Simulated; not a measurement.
AlF3H3N

```yaml
atoms:
  - { symbol: Al, position_ang: [0.0003, -0.0971, 0.2248] }
  - { symbol: F, position_ang: [-0.1899, 0.7218, 1.6400] }
  - { symbol: F, position_ang: [1.4659, 0.0345, -0.5131] }
  - { symbol: F, position_ang: [-1.3163, -0.1871, -0.7592] }
  - { symbol: N, position_ang: [0.0921, -2.0048, 0.9052] }
  - { symbol: H, position_ang: [-0.6812, -2.5454, 0.5557] }
  - { symbol: H, position_ang: [0.9449, -2.4484, 0.6079] }
  - { symbol: H, position_ang: [0.0611, -2.0260, 1.9107] }
```

Method: RHF/6-31G* in the program.

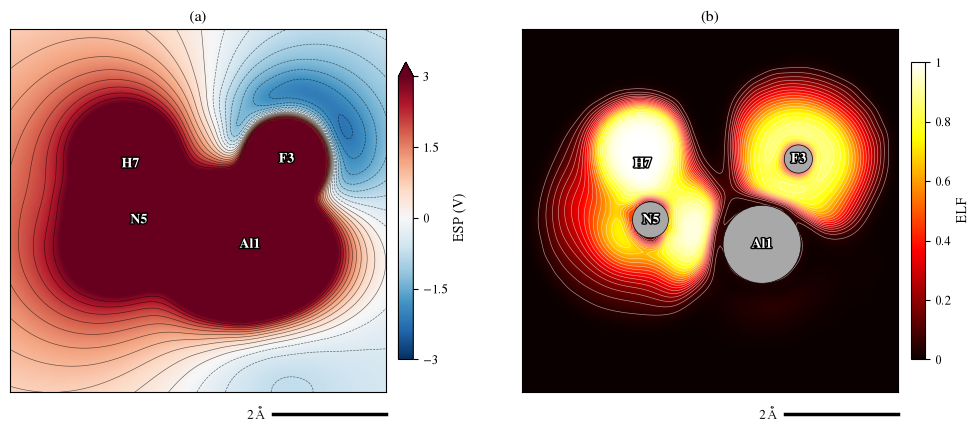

Figure 1. (a) electrostatic potential; (b) ELF on the plane of atoms F3, Al1 and N5. Grey discs cover the atomic cores in the ELF map.

### What do the fields say about this system?

The plane passes through Al, F, N and H nuclei. Al–F (1.65 Å): the ELF peaks at about 0.85 in the valence shell of F, 0.6 Å from its nucleus, and is about 0.25 at the midpoint. Al–N (2.03 Å): the ELF peaks at about 0.95 between the atoms; a shared but strongly polarised pair. N–H (1.01 Å): the ELF climbs to about 1 towards the hydrogen, as it does in any bond to H; an ordinary covalent bond to hydrogen. The ELF also peaks beside F3, away from the bonds: lone-pair regions. In this plane, outside the dense part of the molecule, the potential is most negative (−2.2 V) near F3.

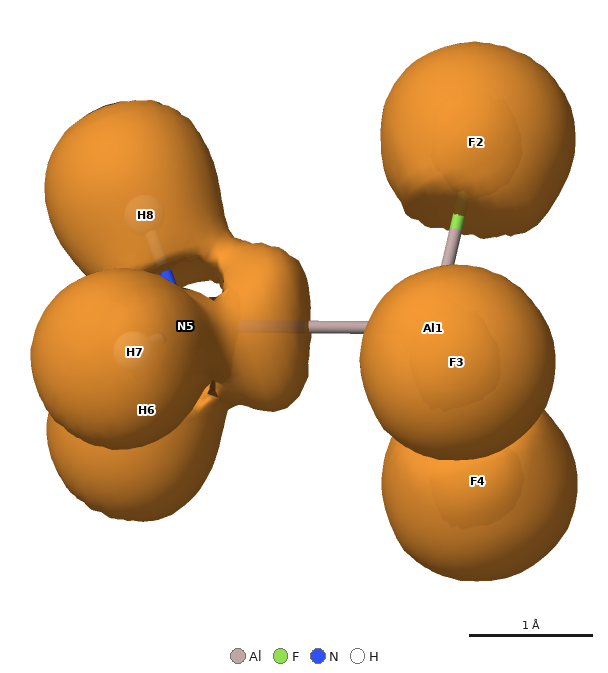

Figure 2. Isosurface of the ELF at 0.75 (orange), seen across its widest extent. Only the valence region is drawn (cores and ρ < 0.01 e/Å³ removed).

### Describe the localisation domains.

The ELF exceeds this value in three regions wrapped around F (the valence shell of each) and one joined region spread over several atoms (H, N), in which their bonds and any lone pairs are merged.

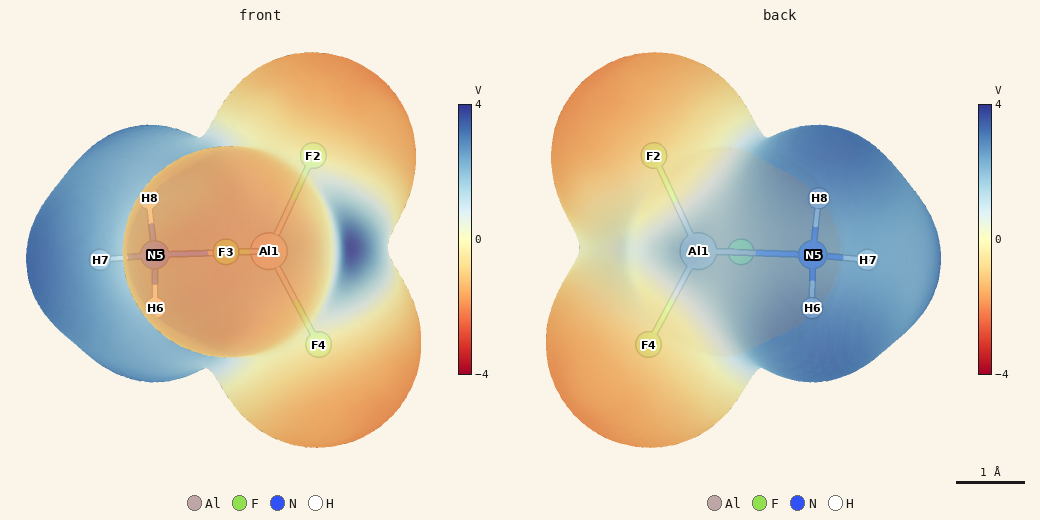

Figure 3. The electrostatic potential painted on the density surface at 0.002 e/bohr³, seen from the front and from behind; red is negative and blue positive.

### Describe the electrostatic potential map.

The most negative region (about −1.9 V) lies over F2, F3 and F4, the most positive (about +3.4 V) over Al1, H6, H7 and H8.

Cost: the run behind this (8 atoms in its input) needed 31 s on one thread of Arm Neoverse V1, with a peak memory of 0.15 GiB. The command was `dft run input.yaml --threads 1 --pin off --max-ram 2048MiB --backend cpu --events-out ev --progress --plain --runs-dir out`. The host was shared, and the program was a development build.
